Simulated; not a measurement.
```sh
dft run in.yaml --threads 2 --pin off --events-out ev --progress --plain --max-ram 4352MiB
```

```yaml
crystal:
  periodic: [false, false, false]
  atoms:
    - {symbol: B, position_ang: [-0.039018, -0.321044, 0.282592]}
    - {symbol: C, position_ang: [-0.175670, -1.738100, 0.152699]}
    - {symbol: C, position_ang: [0.089388, 1.016266, 0.405157]}
    - {symbol: H, position_ang: [-0.385100, -2.223557, -0.796390]}
    - {symbol: H, position_ang: [-0.078548, -2.417354, 0.995003]}
    - {symbol: H, position_ang: [0.191698, 2.077073, 0.502613]}
basis:
  gaussian: {orbitals: def2-TZVPP}
hamiltonian: {xc: {name: B3LYP}, dispersion: d4}
```

Describe the molecule in this file.

It has 6 atoms: 2 carbon, 3 hydrogen and 1 boron (C₂H₃B). All atoms lie on one plane. Coordination: 1 B linear; 1 C trigonal planar; 1 C linear.

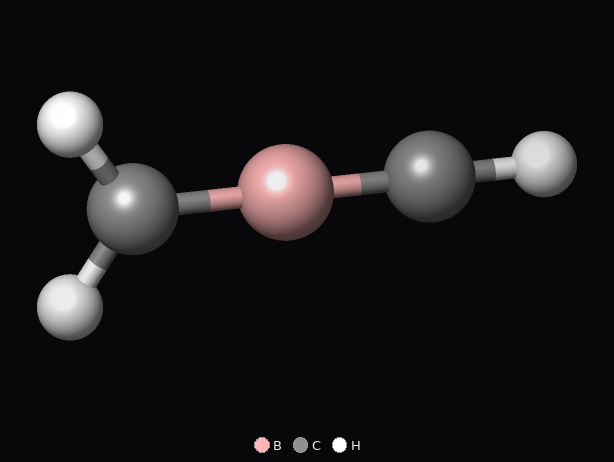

The B3LYP-D4/def2-TZVPP run behind this (6 atoms in its input) took 1.6 s on 2 threads of Intel Xeon Platinum 8259CL. The host was shared, so the time is rough. The program was a development build.
